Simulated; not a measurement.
# Tl2S (model cell, started as antifluorite): a soft mode frozen in, part 2 of 3

Wanted: the energy along a soft mode of Tl2S (model cell, started as antifluorite) and the structure at the end.

DFT LDA, scalar-relativistic, plane waves, PAW.

So far, highest frequency on the path or at a solved wavevector (cm⁻¹): step 2 (the dispersion) 167. Also lowest frequency on the path (cm⁻¹): step 2 -63.8.

The structure was built from a prototype and need not be the compound's stable phase.

### 4. The mode frozen in, largest atomic shift 0.45 Å

The atoms are moved along the unstable eigenvector, the largest shift by 0.45 Å, with the cell fixed.

Input file input.yaml:

```yaml
crystal:
  lattice:
    - [0.0, -3.5145152509, -3.5145152509]
    - [0.0, 3.5145152509, -3.5145152509]
    - [7.0290305018, 0.0, 0.0]
  atoms:
    - { symbol: S, position: [0.5905382475, 0.5, 0.5] }
    - { symbol: S, position: [-0.0905382475, 1.0, 0.0] }
    - { symbol: Tl, position: [0.0189446346, 0.5, 0.75] }
    - { symbol: Tl, position: [0.4810553654, 0.0, 0.25] }
    - { symbol: Tl, position: [0.0189446346, 0.5, 0.25] }
    - { symbol: Tl, position: [0.4810553654, 0.0, 0.75] }
kpoints:
  mp_grid: { grid: [6, 6, 6] }
hamiltonian:
  xc: lda
scf:
  occupations: { method: gaussian, width: 0.01 }
output:
  forces: true
  stress: true
  eigenvalues: true
```

Launch:

```bash
> dft run input.yaml --threads 4 --pin off --max-ram 7168MiB --backend cpu --events-out ev --progress --plain --runs-dir out
```

Numbers of over 12 decimals in the logs are rounded to 6 here.

What it wrote:

```text
[...]
Crystal: 6 atoms, lattice volume = 173.643 Å³
Basis set: ecut = 420 eV, 3379 PW (Γ)
Bands: 39, of which v1, the nominal top of the filled ones, is band 32 counted from 1 (31 counted from 0)
Symmetry: 8 space group operations
[...]
k-points: 64 of 216
[...]
k-point 0: bands = [... 28 lower, 5.4229, 5.4988, 5.7768, 6.8309, 6.9095, 8.1606, 8.4338, 9.9467, ... 3 higher]
  k-point 1: bands = [... 28 lower, 5.2802, 5.5833, 5.6870, 6.3164, 7.6398, 8.5915, 8.6007, 9.8936, ... 3 higher]
  k-point 2: bands = [... 28 lower, 4.9421, 5.3238, 5.7898, 6.1189, 8.5483, 9.0208, 9.5076, 9.8318, ... 3 higher]
  k-point 63: bands = [... 28 lower, 6.0155, 6.0155, 6.5505, 6.5505, 8.2026, 8.2026, 9.5967, 9.5967, ... 3 higher]
[key lines of the parts left out:]
SCF converged after 7 iterations
Free energy (F): -46326.352083 eV
Fermi energy:    7.319964 eV
P = ⅓ Tr σ = 0.3549 GPa (3.549 kbar)
```

It took 11 s on 4 threads of AMD EPYC 7R43, shared host; peak memory 0.65 GiB; 34 s of CPU time.

Numbers from this step:

- pressure: 0.3549 GPa
- gap on the k-mesh: 0 eV
- energy from the undistorted cell: -9.647 meV/atom

The energy, extrapolated to zero smearing, is -9.65 meV/atom against the undistorted cell.

The run ends at a pressure of 0.35 GPa, with forces up to 0.42 eV/Å.

### 5. Energy along the mode, all amplitudes (two of the runs are shown above)

An imaginary frequency means negative curvature, so the energy should fall and then rise again as anharmonic terms take over.

Numbers from this step:

```yaml
depth_at_the_lowest_point_sampled: 9.647 meV/atom
largest_atomic_shift_at_that_point: 0.45 Å
```

Table of energy from the parent by largest atomic shift:

| largest atomic shift (Å) | energy from the parent (meV/atom) |
| --- | --- |
| 0.000 | 0 |
| 0.040 | -0.181 |
| 0.080 | -0.696 |
| 0.140 | -1.93 |
| 0.220 | -4.25 |
| 0.320 | -7.72 |
| 0.450 | -9.65 |
| 0.600 | -1.95 |

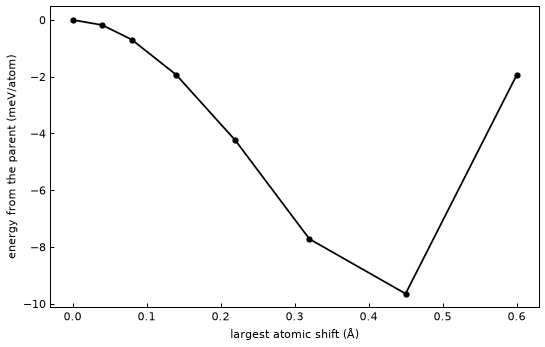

Energy from the parent against largest atomic shift.

Displacement at unit largest shift by atom:

```
atom  x (Å)   y (Å)   z (Å)   size
  S1  0.000  -0.707  -0.707  1.000
  S2  0.000   0.707   0.707  1.000
 Tl3  0.000  -0.148  -0.148  0.209
 Tl4  0.000   0.148   0.148  0.209
 Tl5  0.000  -0.148  -0.148  0.209
 Tl6  0.000   0.148   0.148  0.209
```

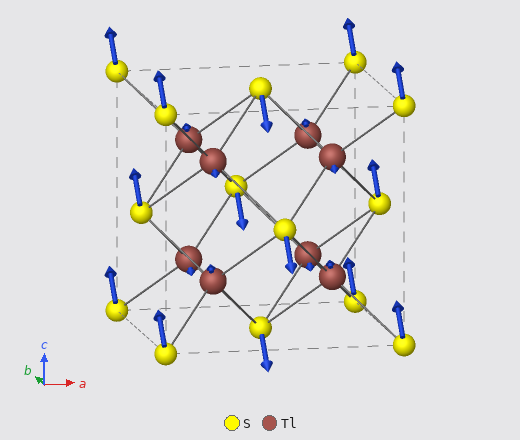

Displacement at unit largest shift as arrows, the longest 1.000 Å. Some periodic images of atoms are drawn too.

The lowest of the steps tried is at 0.45 Å, 9.65 meV/atom below the parent; the bottom of the well need not coincide with a step.

### 6. Relaxing from the distorted cell

Starting from the lowest point found, all atoms and the cell are let go, so that strain and other modes of the same symmetry can join in.

input.yaml: that of step 4 with these lines changed.

```diff
@@ -22 +22,6 @@
   eigenvalues: true
+relax:
+  adjacent_minimum: "off"
+  f_tol: 0.002
+  max_steps: 120
+  cell: { stress_tol: 0.03 }
```

What it wrote:

```text
[...]
Crystal: 6 atoms, lattice volume = 173.643 Å³
Basis set: ecut = 420 eV, 3379 PW (Γ)
Bands: 39, of which v1, the nominal top of the filled ones, is band 32 counted from 1 (31 counted from 0)
Symmetry: 8 space group operations
[...]
k-points: 64 of 216
[...]
SCF iter   1: F=—  HF=-46326.383310 eV  |F-HF|=—  |Δ(HF+E_count)|=         —  Δρ=6.39e-3  dr2=1.13e-1  ethr=1.77e-3  ⟨swp⟩=6.4  Hψ=9692  notcnv=0
[...]
SCF iter   7: F=-46326.352083 eV  HF=-46326.352083 eV  |F-HF|=7.35e-10  |Δ(HF+E_count)|=   8.47e-8  Δρ=5.49e-6  dr2=9.70e-8  ethr=1.56e-10  ⟨swp⟩=7.5  Hψ=11725  notcnv=0
SCF 1 converged in 7 iterations: F = -46326.352083 eV  dr2 = 9.70e-8
[...]
relax step   1: F+E_penalty+E_count = -46326.35208257 eV  Δ(F+E_penalty+E_count) = +0.000e0 eV  max|allowed force component| = 2.533e-1 eV/Å  Δτ_max = 0.0000 Å  P = +0.355 GPa  Ω = 173.643 Å³  (7 SCF iters, dr2 threshold 1.00e-7 eV, accepted)
Crystal: 6 atoms, lattice volume = 173.318 Å³
Basis set: ecut = 420 eV, 3407 PW (Γ)
[...]
SCF iter   6: F=-46326.454081 eV  HF=-46326.454082 eV  |F-HF|=1.98e-7  |Δ(HF+E_count)|=   1.93e-7  Δρ=1.13e-5  dr2=3.23e-7  ethr=9.37e-10  ⟨swp⟩=5.4  Hψ=10437  notcnv=0
SCF 2 converged in 6 iterations: F = -46326.454081 eV  dr2 = 3.23e-7
[...]
relax step   2: F+E_penalty+E_count = -46326.45408145 eV  Δ(F+E_penalty+E_count) = -1.020e-1 eV  max|allowed force component| = 1.334e-1 eV/Å  Δτ_max = 0.1570 Å  P = -0.595 GPa  Ω = 173.318 Å³  energy of the carried Pulay correction = +5.348e-5 eV  (6 SCF iters, dr2 threshold 6.00e-7 eV, accepted)
Crystal: 6 atoms, lattice volume = 172.268 Å³
Basis set: ecut = 420 eV, 3375 PW (Γ)
[...]
SCF iter   5: F=-46326.479547 eV  HF=-46326.479547 eV  |F-HF|=1.47e-7  |Δ(HF+E_count)|=   5.74e-7  Δρ=8.51e-6  dr2=2.21e-7  ethr=9.37e-10  ⟨swp⟩=5.1  Hψ=10630  notcnv=0
the search or the solves at the SCF's close seem to have found levels that the self-consistency loop had missed (the run counts 1). By its estimate they hold under 1e-12 electrons; where the run keeps them, the occupations were computed again with them
SCF 3 converged in 5 iterations: F = -46326.479547 eV  dr2 = 2.21e-7
relax step   3: F+E_penalty+E_count = -46326.47954687 eV  Δ(F+E_penalty+E_count) = -2.547e-2 eV  max|allowed force component| = 9.458e-2 eV/Å  Δτ_max = 0.0227 Å  P = -0.238 GPa  Ω = 172.268 Å³  energy of the carried Pulay correction = +2.274e-4 eV  (5 SCF iters, dr2 threshold 6.00e-7 eV, accepted)
[... from here on, the SCF cycles and remarks between the steps are left out ...]
relax step   4: F+E_penalty+E_count = -46326.56470485 eV  Δ(F+E_penalty+E_count) = -8.516e-2 eV  max|allowed force component| = 3.941e-2 eV/Å  Δτ_max = 0.1192 Å  P = -0.280 GPa  Ω = 173.594 Å³  energy of the carried Pulay correction = +7.987e-6 eV  (6 SCF iters, dr2 threshold 6.00e-7 eV, accepted)
relax step   5: F+E_penalty+E_count = -46326.64114086 eV  Δ(F+E_penalty+E_count) = -7.644e-2 eV  max|allowed force component| = 5.624e-2 eV/Å  Δτ_max = 0.1068 Å  P = +0.309 GPa  Ω = 171.572 Å³  energy of the carried Pulay correction = +3.433e-4 eV  (6 SCF iters, dr2 threshold 6.00e-7 eV, accepted)
relax step   6: F+E_penalty+E_count = -46326.69170113 eV  Δ(F+E_penalty+E_count) = -5.056e-2 eV  max|allowed force component| = 6.892e-2 eV/Å  Δτ_max = 0.0644 Å  P = +0.192 GPa  Ω = 172.289 Å³  energy of the carried Pulay correction = +2.238e-4 eV  (6 SCF iters, dr2 threshold 6.00e-7 eV, accepted)
relax step   7: F+E_penalty+E_count = -46326.74418566 eV  Δ(F+E_penalty+E_count) = -5.248e-2 eV  max|allowed force component| = 1.211e-1 eV/Å  Δτ_max = 0.0669 Å  P = +0.018 GPa  Ω = 169.674 Å³  energy of the carried Pulay correction = +6.614e-4 eV  (6 SCF iters, dr2 threshold 6.00e-7 eV, accepted)
relax step   8: F+E_penalty+E_count = -46326.73643771 eV  Δ(F+E_penalty+E_count) = +7.748e-3 eV  max|allowed force component| = 1.167e-1 eV/Å  Δτ_max = 0.1583 Å  P = +0.066 GPa  Ω = 165.830 Å³  energy of the carried Pulay correction = +1.317e-3 eV  (7 SCF iters, dr2 threshold 6.00e-7 eV, rejected (line search))
relax step   9: F+E_penalty+E_count = -46326.76961968 eV  Δ(F+E_penalty+E_count) = -2.543e-2 eV  max|allowed force component| = 1.523e-1 eV/Å  Δτ_max = 0.0930 Å  P = -0.172 GPa  Ω = 169.328 Å³  energy of the carried Pulay correction = +7.198e-4 eV  (11 SCF iters, accepted)
relax step  10: F+E_penalty+E_count = -46326.78559117 eV  Δ(F+E_penalty+E_count) = -1.597e-2 eV  max|allowed force component| = 5.695e-2 eV/Å  Δτ_max = 0.0945 Å  P = -0.320 GPa  Ω = 167.184 Å³  energy of the carried Pulay correction = +1.084e-3 eV  (7 SCF iters, dr2 threshold 6.00e-7 eV, accepted)
relax step  11: F+E_penalty+E_count = -46326.78141630 eV  Δ(F+E_penalty+E_count) = +4.175e-3 eV  max|allowed force component| = 8.120e-2 eV/Å  Δτ_max = 0.0211 Å  P = +0.955 GPa  Ω = 163.835 Å³  energy of the carried Pulay correction = +1.663e-3 eV  (6 SCF iters, dr2 threshold 6.00e-7 eV, rejected (line search))
relax step  12: F+E_penalty+E_count = -46326.79208042 eV  Δ(F+E_penalty+E_count) = -6.489e-3 eV  max|allowed force component| = 6.539e-3 eV/Å  Δτ_max = 0.0293 Å  P = -0.054 GPa  Ω = 166.696 Å³  energy of the carried Pulay correction = +1.168e-3 eV  (9 SCF iters, accepted)
relax step  13: F+E_penalty+E_count = -46326.79242915 eV  Δ(F+E_penalty+E_count) = -3.487e-4 eV  max|allowed force component| = 4.553e-3 eV/Å  Δτ_max = 0.0081 Å  P = +0.014 GPa  Ω = 166.522 Å³  energy of the carried Pulay correction = +1.198e-3 eV  (5 SCF iters, dr2 threshold 5.15e-8 eV, accepted)
relax step  14: F+E_penalty+E_count = -46326.79243857 eV  Δ(F+E_penalty+E_count) = -9.415e-6 eV  max|allowed force component| = 1.625e-3 eV/Å  Δτ_max = 0.0022 Å  P = +0.002 GPa  Ω = 166.600 Å³  energy of the carried Pulay correction = +1.184e-3 eV  (5 SCF iters, dr2 threshold 1.30e-9 eV, accepted)
relax step  15: F+E_penalty+E_count = -46326.83189665 eV  Δ(F+E_penalty+E_count) = -3.946e-2 eV  max|allowed force component| = 1.899e-3 eV/Å  Δτ_max = 0.0000 Å  P = +0.410 GPa  Ω = 166.600 Å³  stress off target by 1.17e0 GPa  SCF on the basis re-selected at this cell (its energy is not comparable with the rows above)  (8 SCF iters)
relax step  16: F+E_penalty+E_count = -46326.84844935 eV  Δ(F+E_penalty+E_count) = -1.655e-2 eV  max|allowed force component| = 5.663e-3 eV/Å  Δτ_max = 0.0184 Å  P = +0.226 GPa  Ω = 167.221 Å³  energy of the carried Pulay correction = -1.176e-4 eV  (5 SCF iters, dr2 threshold 6.00e-7 eV, accepted)
relax step  17: F+E_penalty+E_count = -46326.85600858 eV  Δ(F+E_penalty+E_count) = -7.559e-3 eV  max|allowed force component| = 1.034e-2 eV/Å  Δτ_max = 0.0176 Å  P = +0.063 GPa  Ω = 168.933 Å³  energy of the carried Pulay correction = -4.335e-4 eV  (6 SCF iters, dr2 threshold 6.00e-7 eV, accepted)
relax step  18: F+E_penalty+E_count = -46326.85635264 eV  Δ(F+E_penalty+E_count) = -3.441e-4 eV  max|allowed force component| = 4.122e-3 eV/Å  Δτ_max = 0.0080 Å  P = -0.040 GPa  Ω = 169.279 Å³  energy of the carried Pulay correction = -4.968e-4 eV  (5 SCF iters, dr2 threshold 4.02e-8 eV, accepted)
relax step  19: F+E_penalty+E_count = -46326.85641551 eV  Δ(F+E_penalty+E_count) = -6.287e-5 eV  max|allowed force component| = 5.586e-4 eV/Å  Δτ_max = 0.0004 Å  P = +0.003 GPa  Ω = 169.134 Å³  energy of the carried Pulay correction = -4.706e-4 eV  (5 SCF iters, dr2 threshold 9.03e-9 eV, accepted)
[...]
SCF iter   6: F=-46326.856945 eV  HF=-46326.856945 eV  |F-HF|=7.28e-12  |Δ(HF+E_count)|=  7.28e-12  Δρ=4.11e-8  dr2=4.49e-12  ethr=1.00e-12  ⟨swp⟩=5.0  Hψ=10920  notcnv=0
SCF 20 converged in 6 iterations: F = -46326.856945 eV  dr2 = 4.49e-12
relax step  20: F+E_penalty+E_count = -46326.85694520 eV  Δ(F+E_penalty+E_count) = -5.297e-4 eV  max|allowed force component| = 5.472e-4 eV/Å  Δτ_max = 0.0000 Å  P = +0.001 GPa  Ω = 169.134 Å³  stress off target by 5.08e-3 GPa  SCF on the basis re-selected at this cell (its energy is not comparable with the rows above)  (6 SCF iters)
[...]
SCF converged after 6 iterations
Free energy (F): -46326.856945 eV
[...]
Internal energy: -46326.856836 eV  (E = F + TS)
E sigma→0 (E₀):  -46326.856891 eV
Entropy (-TS):   -0.000109 eV (-0.018 meV/atom)
Fermi energy:    7.782293 eV
[...]
--- Forces (eV/Å), atoms counted from 1 ---
  atom   1  S      0.00000000    -0.00021495    -0.00021495
  atom   2  S     -0.00000000     0.00021495     0.00021495
  atom   3  Tl    -0.00054722    -0.00025051    -0.00025051
  atom   4  Tl    -0.00054722     0.00025051     0.00025051
  atom   5  Tl     0.00054722    -0.00025051    -0.00025051
  atom   6  Tl     0.00054722     0.00025051     0.00025051
  max |Σ_I F_I| component: 2.95e-17 eV/Å
--- Stress (GPa, compression-positive) ---
       -0.000618       0.000000      -0.000000
        0.000000       0.002405       0.002678
       -0.000000       0.002678       0.002405
  P = ⅓ Tr σ = 0.0014 GPa (0.014 kbar)
--- Band table (eV; the first three rows and the last of 64) ---
  k-point 0: bands = [... 28 lower, 5.6573, 6.3754, 6.5417, 6.6554, 8.2420, 8.7726, 11.3301, 11.8038, ... 3 higher]
  k-point 1: bands = [... 28 lower, 5.7060, 6.1074, 6.3291, 7.0922, 8.2357, 9.2944, 11.3456, 11.6697, ... 3 higher]
  k-point 2: bands = [... 28 lower, 5.7318, 5.8393, 6.2004, 7.2321, 8.7590, 10.1683, 11.4133, 11.4372, ... 3 higher]
  k-point 63: bands = [... 28 lower, 6.1679, 6.1679, 6.1879, 6.1879, 8.3043, 8.3043, 10.4780, 10.4780, ... 3 higher]
--- Relaxed structure (18 steps of the walk, 16 accepted, 2 SCFs on fresh bases) ---
  F+E_penalty+E_count = -46326.85694520 eV   max|allowed force component| = 5.472e-4 eV/Å   (the final SCF, on the basis selected at the relaxed cell)
  cell:  # Å, volume = 169.1344 Å³
    - [0, -4.457173, -4.457173]
    - [0, 2.733883, -2.733883]
    - [6.940048, 0, 0]
  atoms:
    - { symbol: S, position: [0.652356, 0.500000, 0.5] }
    - { symbol: S, position: [-0.152356, 1.000000, -3.496250192215202e-19] }
    - { symbol: Tl, position: [0.024342, 0.500000, 0.742944] }
    - { symbol: Tl, position: [0.475658, 0.0, 0.242944] }
    - { symbol: Tl, position: [0.024342, 0.500000, 0.257056] }
    - { symbol: Tl, position: [0.475658, 0.0, 0.757056] }
```

Run time: 3.9 min. Hardware: 4 threads; peak memory 0.7 GiB; 12 min of CPU time.

The steps of the relaxation:

```
step  energy less that of the first step (eV)  largest force component (eV/Å)  pressure (GPa)  volume (Å³)
   1                                   0.0000                          0.2533            0.35       173.64
   2                                  -0.1020                          0.1334           -0.59       173.32
   3                                  -0.1275                          0.0946           -0.24       172.27
   4                                  -0.2126                          0.0394           -0.28       173.59
   5                                  -0.2891                          0.0562            0.31       171.57
   6                                  -0.3396                          0.0689            0.19       172.29
   7                                  -0.3921                          0.1211            0.02       169.67
   8                                  -0.3844                          0.1167            0.07       165.83
   9                                  -0.4175                          0.1522           -0.17       169.33
  10                                  -0.4335                          0.0569           -0.32       167.18
  11                                  -0.4293                          0.0812            0.96       163.83
  12                                  -0.4400                          0.0065           -0.05       166.70
  13                                  -0.4403                          0.0046            0.01       166.52
  14                                  -0.4404                          0.0016            0.00       166.60
 15*                                  -0.4798                          0.0019            0.41       166.60
  16                                  -0.4964                          0.0057            0.23       167.22
  17                                  -0.5039                          0.0103            0.06       168.93
  18                                  -0.5043                          0.0041           -0.04       169.28
  19                                  -0.5043                          0.0006            0.00       169.13
 20*                                  -0.5049                          0.0005            0.00       169.13
```

Relaxation steps marked * repeat the geometry before them on a plane-wave basis chosen anew for their cell, so energy and pressure can jump there. Relaxation steps 8, 11 were tried and not accepted.

The run keeps the 8 symmetry operations that it works with, so distortions that break them were not tested.

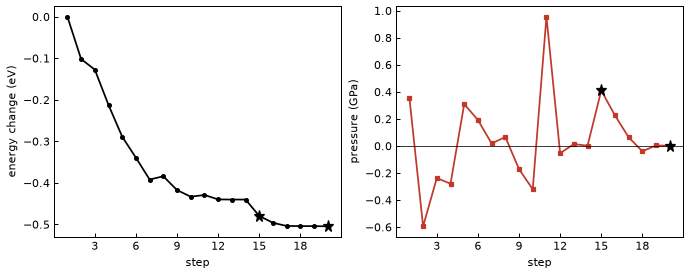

Energy and pressure along the relaxation. Stars mark steps on a basis chosen anew.

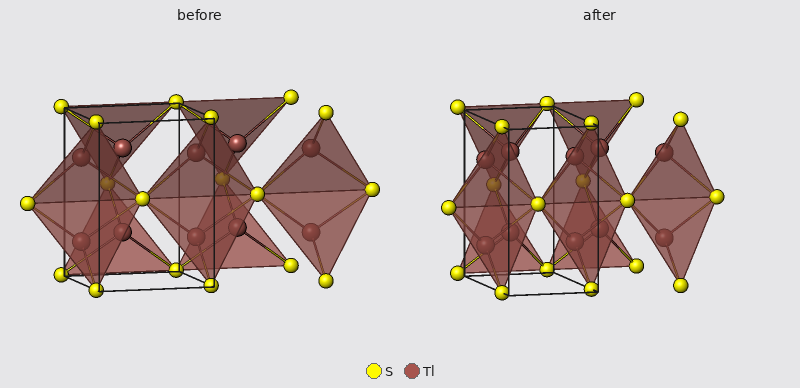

Before and after, at one scale.

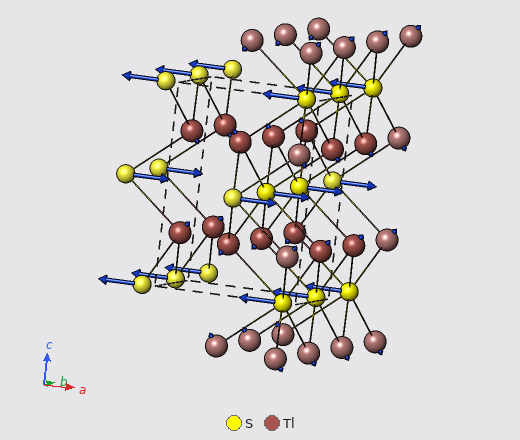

Displacements in the relaxation, exaggerated, measured against the changing cell; the longest in the cell stands for 0.39 Å. 1×2×1 cells are drawn. Some periodic images of atoms are drawn too.

| cell as run | before | after | change |
| --- | --- | --- | --- |
| a (Å) | 4.970 | 6.303 | +26.8 % |
| b (Å) | 4.970 | 3.866 | -22.2 % |
| c (Å) | 7.029 | 6.940 | -1.3 % |
| volume (Å³/atom) | 28.94 | 28.19 | -2.6 % |

The atoms that moved most (Å, as changes of fractional coordinates times the final cell):

```
atom      dx      dy      dz  length
  S1   0.000  -0.276  -0.276   0.390
  S2   0.000   0.276   0.276   0.390
 Tl5   0.049  -0.024  -0.024   0.060
 Tl4  -0.049   0.024   0.024   0.060
 Tl3  -0.049  -0.024  -0.024   0.060
 Tl6   0.049   0.024   0.024   0.060
```

The relaxed structure:

```cif
data_structure
_symmetry_space_group_name_H-M 'P 1'
_symmetry_Int_Tables_number 1
_cell_length_a 6.3034
_cell_length_b 3.8663
_cell_length_c 6.9400
_cell_angle_alpha 90.000
_cell_angle_beta 90.000
_cell_angle_gamma 90.000
_cell_volume 169.13
loop_
_atom_site_label
_atom_site_type_symbol
_atom_site_fract_x
_atom_site_fract_y
_atom_site_fract_z
_atom_site_occupancy
S1 S 0.65236 0.50000 0.50000 1
S2 S 0.84764 0.00000 0.00000 1
Tl3 Tl 0.02434 0.50000 0.74294 1
Tl4 Tl 0.47566 0.00000 0.24294 1
Tl5 Tl 0.02434 0.50000 0.25706 1
Tl6 Tl 0.47566 0.00000 0.75706 1
```

This step gave:

```yaml
pressure: 0.001397 GPa
volume_per_atom: 28.19 Å³
```

The distorted start has space group Pmmn; the relaxation ends in Pmmn.

[end of part 2 of 3]

[Logs are printed without paths, hosts, clocks, repeated set-up lines and the standing remarks that a program may print on its own settings, such as how far it seeks lower states.]

[Hosts, paths, dates, database ids (printed as entryN), source tags and the programs' standing remarks are cut or masked in the printed files.]
